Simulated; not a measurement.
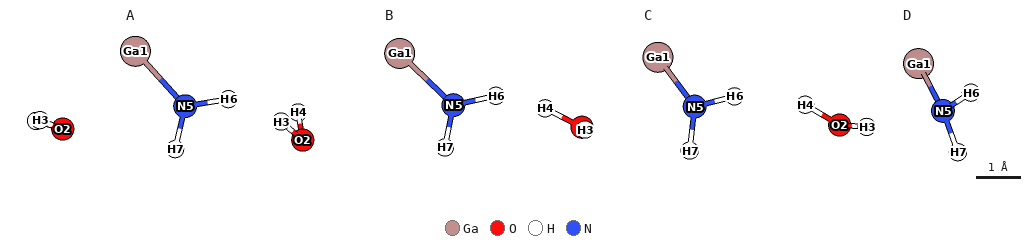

4 geometries from one relaxation of GaNH₄O, in shuffled order. Style: ball-and-stick. Shown at a tilt.

The run was meant to prepare an end point of a later path (reaction) calculation, from a guessed geometry; whether the relaxed structure still is that end point isn't judged here.

The calculation used RKS PBE0/def2-SVP. Set-up: no spin polarisation; force threshold 0.03 eV/Å; at most 50 steps.

Put them in the order of the run, from the start to the converged end.

Answer. B, A, C, D. They are steps 0, 8, 16, 28, at +21.2 kJ/mol, +10.1 kJ/mol, +6.38 kJ/mol relative to the last. The largest move after the best rigid fit is that of H3, 1.56 Å. Largest moves by element: H 1.56 Å, Ga 0.77 Å, N 0.67 Å, O 0.60 Å. Some distances before and after: Ga1–H3 3.236 → 2.324 Å, Ga1–O2 2.984 → 2.371 Å, Ga1–N5 1.861 → 1.962 Å, O2–H3 0.965 → 0.996 Å. Bond angles that change, for instance: Ga1–N5–H6 125.0° → 118.0°, H3–O2–H4 102.5° → 106.8°, H6–N5–H7 109.9° → 106.4°. After 24 accepted moves (28 points after the start) the energy has fallen by 21.2 kJ/mol. Largest force component: 0.68 eV/Å at the start, 0.019 eV/Å at the end. The line search rejected the trial steps at points 1, 6, 13, 19 of the run, counted from 0.

Limits of the set-up: the start holds two separate molecules, 2.8 Å apart at their closest, whose relative position is a soft coordinate and is computed without a dispersion correction.

Run time: the PBE0/def2-SVP relaxation behind this (7 atoms in its input) took 1.7 min of wall time on one thread of Arm Neoverse V1, with a peak memory of 0.16 GiB. Launch command: `dft run input.yaml --threads 1 --pin off --max-ram 2048MiB --backend cpu --events-out ev --progress --plain --runs-dir out`. The host was shared with other jobs. The program was a development build.
